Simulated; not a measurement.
# Band structure of 1T-ZnBr₂ monolayer

1T-ZnBr₂ monolayer, a = 3.743 Å in the plane. The bands below were calculated with the PBE functional (a plane-wave cutoff of 420 eV and 18 × 18 × 1 k-points). Zero is the top of the valence band.

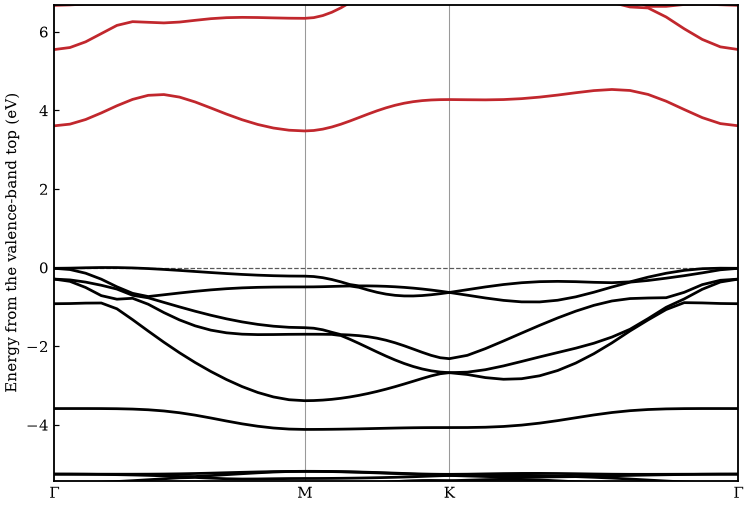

On the lines shown, the highest filled state is between Γ and M (about 19 % of the way from Γ), the lowest empty one at M. That makes an indirect gap of 3.47 eV. Vertical transitions start at 3.63 eV, at Γ. The top valence bands (5 of them) reach down to −3.4 eV. A gap of 0.2 eV parts them from the next set. PBE as a rule gives too small a gap, so the measured one is probably larger. Spin–orbit coupling isn't included.

| point | highest filled (eV) | lowest empty (eV) | difference (eV) |
| --- | --- | --- | --- |
| Γ | −0.02 | 3.61 | 3.63 |
| M | −0.22 | 3.47 | 3.69 |
| K | −0.63 | 4.27 | 4.91 |

Measured cost: 5 s on 2 threads of AMD EPYC 9R45 (Zen 5), shared host (SCF, bands and DOS, PBE-D3(BJ), ZnBr2, 3 atoms, k-mesh 18×18×1, cutoff 420 eV).
